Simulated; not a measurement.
Single-point calculation of Gd₂SO₂ (part 1 of 2)

System: Gd₂SO₂ (P-3m1, 20 atoms in the cell).
Method: DFT, PBE, plane waves, PAW, spin-polarised.

The structure was built on a prototype by a generator; it need not be a known phase. Figures and captions count atoms from 1; the log counts them from 0 in places.

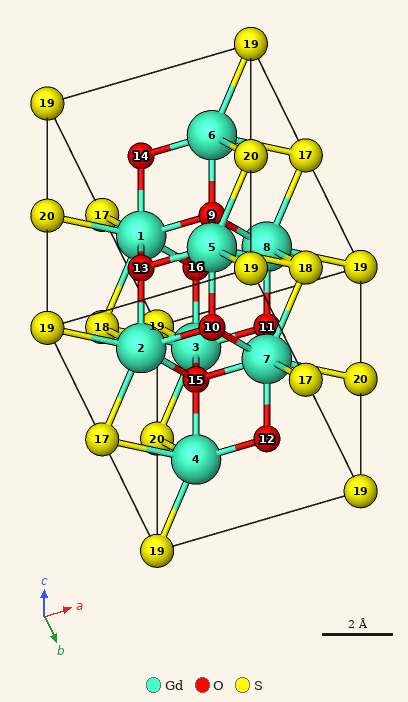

The input geometry (ball-and-stick view of the cell of the calculation, seen at an oblique angle; atoms are numbered from 1 in the order of the input). An atom can appear more than once, as a periodic image.

Results in brief

- outcome: converged
- space group (tolerance 0.01 Å): P-3m1 (164)
- electrons treated: 216
- free energy: −82848.4618 eV
- Fermi energy: 11.842 eV
- gap on the k-point mesh: 2.01 eV
- net moment of the cell: 56.00 μB
- integrated absolute moment: 56.01 μB
- pressure: 0.05 GPa
- largest force (length of the vector): 0.007 eV/Å
- hardware: 8 threads of Arm Neoverse V1, 24 GiB of memory available, shared host
- wall time: 9.8 s (CPU time 73 s)
- peak memory: 1.8 GiB

Notes

Settings chosen away from the usual ones: scf.mixing.algorithm set to anderson; scf.mixing.beta set to 0.5; scf.mixing.ndim set to 2. The program warns: the state was not tested for a lower one. Semilocal DFT without U tends to delocalise the f electrons of such compounds and to underestimate the gap.

Input
```yaml
crystal:
  lattice:
    - [0.0, 0.0, 6.6910220803]
    - [3.8682210705, 6.699955429, 0.0]
    - [-7.736442141, 0.0, 0.0]
  atoms:
    - { symbol: Gd, position: [0.2812752133, 0.3333333333, 0.6666666667], spin: 7.48 }
    - { symbol: Gd, position: [0.2812752133, 0.3333333333, 0.1666666667], spin: 7.48 }
    - { symbol: Gd, position: [0.2812752133, 0.8333333333, 0.6666666667], spin: 7.48 }
    - { symbol: Gd, position: [0.2812752133, 0.8333333333, 0.1666666667], spin: 7.48 }
    - { symbol: Gd, position: [0.7187247867, 0.1666666667, 0.3333333333], spin: 7.48 }
    - { symbol: Gd, position: [0.7187247867, 0.1666666667, 0.8333333333], spin: 7.48 }
    - { symbol: Gd, position: [0.7187247867, 0.6666666667, 0.3333333333], spin: 7.48 }
    - { symbol: Gd, position: [0.7187247867, 0.6666666667, 0.8333333333], spin: 7.48 }
    - { symbol: O, position: [0.6292930443, 0.3333333333, 0.6666666667] }
    - { symbol: O, position: [0.6292930443, 0.3333333333, 0.1666666667] }
    - { symbol: O, position: [0.6292930443, 0.8333333333, 0.6666666667] }
    - { symbol: O, position: [0.6292930443, 0.8333333333, 0.1666666667] }
    - { symbol: O, position: [0.3707069557, 0.1666666667, 0.3333333333] }
    - { symbol: O, position: [0.3707069557, 0.1666666667, 0.8333333333] }
    - { symbol: O, position: [0.3707069557, 0.6666666667, 0.3333333333] }
    - { symbol: O, position: [0.3707069557, 0.6666666667, 0.8333333333] }
    - { symbol: S, position: [0.0, 0.5, 0.0] }
    - { symbol: S, position: [0.0, 0.5, 0.5] }
    - { symbol: S, position: [0.0, 0.0, 0.0] }
    - { symbol: S, position: [0.0, 0.0, 0.5] }
basis:
  ecutwfc: 420
  xc_grid: 2
kpoints:
  mp_grid: { grid: [2, 2, 2], shift: [0.0, 0.0, 0.0] }
hamiltonian:
  xc: pbe
scf:
  occupations: { method: gaussian, width: 0.02 }
  lower_state_search: "off"
  mixing: { algorithm: anderson, beta: 0.5, ndim: 2 }
output:
  forces: true
  eigenvalues: true
  stress: true
magnetization:
  spin_polarized: true
```

Command:
```bash
dft run input.yaml --threads 8 --pin off --max-ram 14336MiB --backend cpu --events-out ev --progress --plain --runs-dir out
```

The program's output
```
Engine: dft, aarch64-unknown-linux-gnu
Pseudopotentials: kind: paw
Pseudopotential: Gd, paw, valence charge 18, recommended cutoff 420 eV (normal), Gd.paw
Pseudopotential: O, paw, valence charge 6, recommended cutoff 420 eV (normal), O.paw
Pseudopotential: S, paw, valence charge 6, recommended cutoff 420 eV (normal), S.paw
Functional definition: PBE
  parameter kappa = 0.804
  parameter beta = 0.06672455060314922
  exchange = pbe_x(kappa = kappa, mu = beta*pi^2/3)
  correlation = pbe_c(beta = beta)
Crystal: 20 atoms, lattice volume = 346.821 Å³
Basis set: ecut = 420 eV, 6785 PW (Γ), exchange–correlation on 90×108×108 points (8 copies of the dense FFT grid, shifted against one another)
Bands: 166, of which v1, the nominal top of the filled ones, is band 108 counted from 1 (107 counted from 0)
Symmetry: 48 space group operations
Space group: P-3m1 (ITA 164), of the structure as read, at distance tolerance 7.0e-5 Å
Magnetic group: BNS 164.85 (UNI 1315), of the structure as read, at distance tolerance 7.0e-5 Å
k-points: 4 of 8
Non-local potential: Gd, projectors of the file, l = 0: 3, l = 1: 2, l = 2: 2, l = 3: 3
Non-local potential: O, projectors of the file, l = 0: 2, l = 1: 2, l = 2: 1
Non-local potential: S, projectors of the file, l = 0: 2, l = 1: 2, l = 2: 2
PAW form: soft (Blöchl's): semilocal exchange-correlation on the pseudo side does not see the compensation charge
PAW one-centre angular grid: Gd, 590 points (default); XC on 64 Gauss nodes
PAW one-centre angular grid: O, 110 points (default); XC on 64 Gauss nodes
PAW one-centre angular grid: S, 110 points (default); XC on 64 Gauss nodes
Initial density: superposition of atomic densities (chi_scale 0.1, normalization cell, long waves kept (reshape's long-wave potential 0.28 eV rms))
Starting moments: Σ|m| = 59.84 μB on 8 of 20 sites
Initial wavefunctions: pseudopotential atomic-orbital guess
Functional: x = pbe(κ = 0.804, μ = 0.2195149727645171), c = pbe(β = 0.06672455060314922)
SCF iter   1: F=—  HF=-82827.552254 eV  |F-HF|=—  |Δ(HF+E_count)|=         —  Δρ=2.09e-1 (↑2.09e-1 ↓2.01e-1)  dr2=4.33e1  dr2_m=1.27e2  M=56.000 μB ∫|m|=56.160 μB  β_m=1.00  ethr=3.10e-3  ⟨swp⟩=5.5  Hψ=4447  notcnv=0  defer=25
preconditioner: auto → Resta (q_TF=auto, 2.521 Å⁻¹)  ε∞=7.3  [insulator: Δε(μ)=0.336 eV  Ē_g=11.270 eV  σ=0.020 eV  W_gap=1.00  n_scr=94 (ndim 2)  ℏωp=28.2 eV  f_vac=0.000  D(μ)=0.00/eV (n_scr^D=0)  ε∞_Penn≈7.3]
spin=Collinear: Resta preconditioning applied to the charge; magnetization (m = ρ↑ − ρ↓) channel mixes plain (no charge-response kernel on spin).
SCF iter   2: F=—  HF=-82830.961434 eV  |F-HF|=—  |Δ(HF+E_count)|=    3.41e0  Δρ=5.62e-2 (↑2.85e-2 ↓5.62e-2)  dr2=1.22e1  dr2_m=3.44e0  M=56.000 μB ∫|m|=56.320 μB  β_m=1.00  ethr=3.10e-3  ⟨swp⟩=4.4  Hψ=3286  notcnv=0  defer=190  κ⁻¹=1.0e0(r=1)
SCF iter   3: F=—  HF=-82841.397544 eV  |F-HF|=—  |Δ(HF+E_count)|=    1.04e1  Δρ=1.04e-2 (↑1.04e-2 ↓9.54e-3)  dr2=2.18e0  dr2_m=1.21e-2  M=56.000 μB ∫|m|=56.004 μB  β_m=1.00  ethr=3.10e-3  ⟨swp⟩=3.0  Hψ=2778  notcnv=0  defer=191  κ⁻¹=1.0e0(r=1)
SCF iter   4: F=—  HF=-82846.637361 eV  |F-HF|=—  |Δ(HF+E_count)|=    5.24e0  Δρ=7.79e-3 (↑7.79e-3 ↓6.80e-3)  dr2=1.08e0  dr2_m=4.76e-3  M=56.000 μB ∫|m|=56.008 μB  β_m=1.00  ethr=1.01e-3  ⟨swp⟩=3.1  Hψ=2650  notcnv=0  defer=193  κ⁻¹=1.0e0(r=1)
SCF iter   5: F=—  HF=-82847.970680 eV  |F-HF|=—  |Δ(HF+E_count)|=    1.33e0  Δρ=2.87e-3 (↑2.72e-3 ↓2.87e-3)  dr2=1.50e-1  dr2_m=1.09e-3  M=56.000 μB ∫|m|=56.003 μB  β_m=0.50  ethr=5.02e-4  ⟨swp⟩=3.1  Hψ=2484  notcnv=0  defer=196  κ⁻¹=1.0e0(r=1)
SCF iter   6: F=—  HF=-82848.326378 eV  |F-HF|=—  |Δ(HF+E_count)|=   3.56e-1  Δρ=1.71e-3 (↑1.71e-3 ↓1.59e-3)  dr2=6.21e-2  dr2_m=8.44e-4  M=56.000 μB ∫|m|=56.012 μB  β_m=1.00  ethr=6.94e-5  ⟨swp⟩=3.0  Hψ=2536  notcnv=0  defer=198  κ⁻¹=1.0e0(r=1)
SCF iter   7: F=—  HF=-82848.419744 eV  |F-HF|=—  |Δ(HF+E_count)|=   9.34e-2  Δρ=9.79e-4 (↑9.79e-4 ↓9.73e-4)  dr2=3.23e-2  dr2_m=8.00e-5  M=56.000 μB ∫|m|=56.010 μB  β_m=0.50  ethr=2.87e-5  ⟨swp⟩=2.5  Hψ=2074  notcnv=0  defer=198  κ⁻¹=1.0e0(r=1)
SCF iter   8: F=—  HF=-82848.447254 eV  |F-HF|=—  |Δ(HF+E_count)|=   2.75e-2  Δρ=7.28e-4 (↑7.28e-4 ↓6.67e-4)  dr2=1.69e-2  dr2_m=8.93e-5  M=56.000 μB ∫|m|=56.012 μB  β_m=0.50  ethr=1.50e-5  ⟨swp⟩=3.0  Hψ=2114  notcnv=0  defer=198  κ⁻¹=1.0e0(r=1)
SCF iter   9: F=—  HF=-82848.457765 eV  |F-HF|=—  |Δ(HF+E_count)|=   1.05e-2  Δρ=4.43e-4 (↑3.34e-4 ↓4.43e-4)  dr2=3.79e-3  dr2_m=4.65e-5  M=56.000 μB ∫|m|=56.010 μB  β_m=2.00  ethr=7.81e-6  ⟨swp⟩=3.4  Hψ=2104  notcnv=0  defer=198
Mixer restart at iter 9: flushing history
spin-set hold released at iteration 9 (site moments contracting): the magnetisation degrees of freedom join the quasi-Newton model from the next iteration; the mixer history was flushed
SCF iter  10: F=—  HF=-82848.459855 eV  |F-HF|=—  |Δ(HF+E_count)|=   2.09e-3  Δρ=2.54e-4 (↑2.08e-4 ↓2.54e-4)  dr2=1.71e-3  dr2_m=2.70e-5  M=56.000 μB ∫|m|=56.012 μB  β_m=2.00  ethr=1.75e-6  ⟨swp⟩=2.0  Hψ=1978  notcnv=0  defer=198  κ⁻¹=1.0e0(r=1)
SCF iter  11: F=—  HF=-82848.460380 eV  |F-HF|=—  |Δ(HF+E_count)|=   5.25e-4  Δρ=1.88e-4 (↑1.63e-4 ↓1.88e-4)  dr2=9.81e-4  dr2_m=2.39e-5  M=56.000 μB ∫|m|=56.012 μB  β_m=2.00  ethr=7.92e-7  ⟨swp⟩=2.2  Hψ=1561  notcnv=0  defer=198  κ⁻¹=1.0e0(r=1)
SCF iter  12: F=—  HF=-82848.460872 eV  |F-HF|=—  |Δ(HF+E_count)|=   4.92e-4  Δρ=2.07e-4 (↑1.55e-4 ↓2.07e-4)  dr2=4.35e-4  dr2_m=6.99e-5  M=56.000 μB ∫|m|=56.012 μB  β_m=2.00  ethr=4.54e-7  ⟨swp⟩=2.4  Hψ=2003  notcnv=0  defer=198  κ⁻¹=1.0e0(r=1)
SCF iter  13: F=—  HF=-82848.460978 eV  |F-HF|=—  |Δ(HF+E_count)|=   1.06e-4  Δρ=1.85e-4 (↑1.77e-4 ↓1.85e-4)  dr2=2.10e-4  dr2_m=8.74e-5  M=56.000 μB ∫|m|=56.013 μB  β_m=2.00  ethr=2.01e-7  ⟨swp⟩=2.5  Hψ=1830  notcnv=0  defer=198  κ⁻¹=1.0e0(r=1)
SCF iter  14: F=—  HF=-82848.461067 eV  |F-HF|=—  |Δ(HF+E_count)|=   8.97e-5  Δρ=1.04e-4 (↑9.83e-5 ↓1.04e-4)  dr2=1.52e-4  dr2_m=2.10e-5  M=56.000 μB ∫|m|=56.012 μB  β_m=2.00  ethr=9.71e-8  ⟨swp⟩=2.0  Hψ=1962  notcnv=0  defer=198  κ⁻¹=1.0e0(r=1)
SCF iter  15: F=—  HF=-82848.461102 eV  |F-HF|=—  |Δ(HF+E_count)|=   3.46e-5  Δρ=6.01e-5 (↑6.01e-5 ↓5.53e-5)  dr2=9.98e-5  dr2_m=2.93e-6  M=56.000 μB ∫|m|=56.013 μB  β_m=2.00  ethr=7.02e-8  ⟨swp⟩=1.1  Hψ=1133  notcnv=0  defer=198  κ⁻¹=1.0e0(r=1)
SCF iter  16: F=—  HF=-82848.461731 eV  |F-HF|=—  |Δ(HF+E_count)|=   6.29e-4  Δρ=6.69e-5 (↑6.39e-5 ↓6.69e-5)  dr2=5.33e-5  dr2_m=9.41e-6  M=56.000 μB ∫|m|=56.013 μB  β_m=2.00  ethr=4.62e-8  ⟨swp⟩=2.1  Hψ=1983  notcnv=0  defer=198  κ⁻¹=1.0e0(r=1)
SCF iter  17: F=—  HF=-82848.461747 eV  |F-HF|=—  |Δ(HF+E_count)|=   1.61e-5  Δρ=6.86e-5 (↑6.86e-5 ↓6.32e-5)  dr2=2.92e-5  dr2_m=1.16e-5  M=56.000 μB ∫|m|=56.013 μB  β_m=2.00  ethr=2.47e-8  ⟨swp⟩=2.5  Hψ=1561  notcnv=0  defer=198  κ⁻¹=1.0e0(r=1)
SCF iter  18: F=—  HF=-82848.461760 eV  |F-HF|=—  |Δ(HF+E_count)|=   1.26e-5  Δρ=3.64e-5 (↑3.51e-5 ↓3.64e-5)  dr2=2.12e-5  dr2_m=2.42e-6  M=56.000 μB ∫|m|=56.013 μB  β_m=2.00  ethr=1.35e-8  ⟨swp⟩=1.5  Hψ=1382  notcnv=0  defer=198  κ⁻¹=1.0e0(r=1)
SCF iter  19: F=—  HF=-82848.461767 eV  |F-HF|=—  |Δ(HF+E_count)|=   7.32e-6  Δρ=2.30e-5 (↑2.30e-5 ↓2.15e-5)  dr2=1.38e-5  dr2_m=5.08e-7  M=56.000 μB ∫|m|=56.013 μB  β_m=2.00  ethr=9.80e-9  ⟨swp⟩=1.2  Hψ=1135  notcnv=0  defer=198  κ⁻¹=1.0e0(r=1)
SCF iter  20: F=—  HF=-82848.461771 eV  |F-HF|=—  |Δ(HF+E_count)|=   4.15e-6  Δρ=2.65e-5 (↑2.56e-5 ↓2.65e-5)  dr2=7.29e-6  dr2_m=1.59e-6  M=56.000 μB ∫|m|=56.013 μB  β_m=2.00  ethr=6.37e-9  ⟨swp⟩=2.0  Hψ=1172  notcnv=0  defer=198  κ⁻¹=1.0e0(r=1)
SCF iter  21: F=—  HF=-82848.461774 eV  |F-HF|=—  |Δ(HF+E_count)|=   2.34e-6  Δρ=2.57e-5 (↑2.57e-5 ↓2.39e-5)  dr2=4.35e-6  dr2_m=1.62e-6  M=56.000 μB ∫|m|=56.013 μB  β_m=2.00  ethr=3.38e-9  ⟨swp⟩=2.4  Hψ=1374  notcnv=0  defer=198  κ⁻¹=1.0e0(r=1)
SCF iter  22: F=—  HF=-82848.461776 eV  |F-HF|=—  |Δ(HF+E_count)|=   2.19e-6  Δρ=1.32e-5 (↑1.24e-5 ↓1.32e-5)  dr2=3.14e-6  dr2_m=2.80e-7  M=56.000 μB ∫|m|=56.013 μB  β_m=2.00  ethr=2.01e-9  ⟨swp⟩=1.0  Hψ=1130  notcnv=0  defer=198  κ⁻¹=1.0e0(r=1)
SCF iter  23: F=—  HF=-82848.461777 eV  |F-HF|=—  |Δ(HF+E_count)|=   1.09e-6  Δρ=9.22e-6 (↑9.22e-6 ↓8.56e-6)  dr2=2.01e-6  dr2_m=9.72e-8  M=56.000 μB ∫|m|=56.013 μB  β_m=2.00  ethr=1.45e-9  ⟨swp⟩=1.0  Hψ=1130  notcnv=0  defer=198  κ⁻¹=1.0e0(r=1)
SCF iter  24: F=—  HF=-82848.461778 eV  |F-HF|=—  |Δ(HF+E_count)|=   5.92e-7  Δρ=1.11e-5 (↑1.06e-5 ↓1.11e-5)  dr2=1.07e-6  dr2_m=2.94e-7  M=56.000 μB ∫|m|=56.013 μB  β_m=2.00  ethr=9.33e-10  ⟨swp⟩=2.0  Hψ=1172  notcnv=0  defer=198  κ⁻¹=1.0e0(r=1)
SCF iter  25: F=—  HF=-82848.461778 eV  |F-HF|=—  |Δ(HF+E_count)|=   3.73e-7  Δρ=9.66e-6 (↑9.66e-6 ↓9.06e-6)  dr2=6.95e-7  dr2_m=2.26e-7  M=56.000 μB ∫|m|=56.013 μB  β_m=2.00  ethr=4.94e-10  ⟨swp⟩=1.5  Hψ=1140  notcnv=0  defer=198  κ⁻¹=1.0e0(r=1)
SCF iter  26: F=—  HF=-82848.461778 eV  |F-HF|=—  |Δ(HF+E_count)|=   3.43e-7  Δρ=4.79e-6 (↑4.47e-6 ↓4.79e-6)  dr2=4.90e-7  dr2_m=3.07e-8  M=56.000 μB ∫|m|=56.013 μB  β_m=2.00  ethr=3.22e-10  ⟨swp⟩=1.0  Hψ=1130  notcnv=0  defer=198  κ⁻¹=1.0e0(r=1)
SCF iter  27: F=—  HF=-82848.461778 eV  |F-HF|=—  |Δ(HF+E_count)|=   1.59e-7  Δρ=3.90e-6 (↑3.90e-6 ↓3.61e-6)  dr2=3.07e-7  dr2_m=2.15e-8  M=56.000 μB ∫|m|=56.013 μB  β_m=2.00  ethr=2.27e-10  ⟨swp⟩=1.2  Hψ=1135  notcnv=0  defer=198  κ⁻¹=1.0e0(r=1)
SCF iter  28: F=—  HF=-82848.461779 eV  |F-HF|=—  |Δ(HF+E_count)|=   9.23e-8  Δρ=4.71e-6 (↑4.47e-6 ↓4.71e-6)  dr2=1.63e-7  dr2_m=5.46e-8  M=56.000 μB ∫|m|=56.013 μB  β_m=2.00  ethr=1.42e-10  ⟨swp⟩=2.0  Hψ=1172  notcnv=0  defer=198  κ⁻¹=1.0e0(r=1)
SCF iter  29: F=—  HF=-82848.461779 eV  |F-HF|=—  |Δ(HF+E_count)|=   6.21e-8  Δρ=3.56e-6 (↑3.56e-6 ↓3.33e-6)  dr2=1.13e-7  dr2_m=2.91e-8  M=56.000 μB ∫|m|=56.013 μB  β_m=2.00  ethr=4.63e-11  ⟨swp⟩=11.8  Hψ=5510  notcnv=0  κ⁻¹=1.0e0(r=1)
SCF iter  30: F=-82848.461779 eV  HF=-82848.461779 eV  |F-HF|=4.43e-8  |Δ(HF+E_count)|=   4.94e-8  Δρ=1.79e-6 (↑1.67e-6 ↓1.79e-6)  dr2=7.75e-8  dr2_m=3.55e-9  M=56.000 μB ∫|m|=56.013 μB  ethr=4.63e-11  ⟨swp⟩=3.0  Hψ=2433  notcnv=0
SCF 1 converged in 30 iterations: F = -82848.461779 eV  dr2 = 7.75e-8
  greatest PAW one-centre occupation: 0.999 electrons in one spin orbital (limit 2), on the Gd atom at site 7 (counted from 0), in its partial waves of l = 0
```

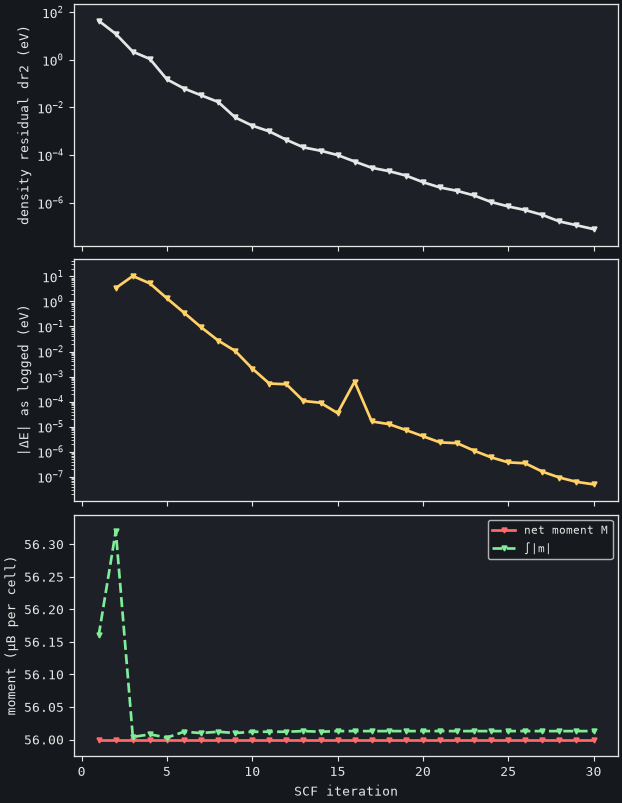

Convergence of the self-consistent field: density residual dr2, size of the energy change and magnetic moment against the SCF iteration. The residual falls at every step. The net moment stays at 56.0 μB per cell.

```
this state was not tested for a lower state beside it, because the mixer in use, unlike msr1, does not test its closes by its own steps (another_mixer; see scf.mixing.algorithm and scf.lower_state_search)
SCF converged after 30 iterations
Magnetization: 56.0000 μB (136.0000 up, 80.0000 down)
Absolute magnetization: 56.0146 μB (∫|ρ↑−ρ↓|, with the PAW one-centre terms)
Spin contamination: 0.0570 ħ² per cell (⟨S²⟩ above its minimum at these occupations)
Per-site moments (μB) at R_I (Å): [(6.796401437652615, 0.9537390480081308), (6.796401437652613, 0.9537390480081308), (6.796401437652614, 0.9537390480081308), (6.796401437652613, 0.9537390480081308), (6.796401437652616, 0.9537390480081308), (6.796401437652613, 0.9537390480081308), (6.796401437652616, 0.9537390480081308), (6.796401437652614, 0.9537390480081308), (0.007145972206047319, 0.9537390480081308), (0.007145972206047405, 0.9537390480081308), (0.007145972206047864, 0.9537390480081308), (0.00714597220604809, 0.9537390480081308), (0.007145972206047276, 0.9537390480081308), (0.00714597220604768, 0.9537390480081308), (0.007145972206046269, 0.9537390480081308), (0.007145972206046662, 0.9537390480081308), (0.008146344671961141, 1.2047334681945234), (0.008146344671961573, 1.2047334681945234), (0.008146344671961294, 1.2047334681945234), (0.008146344671961405, 1.2047334681945234)]
Free energy (F): -82848.461779 eV
Harris-Foulkes:  -82848.461779 eV  (|F-HF|=4.43e-8)
```
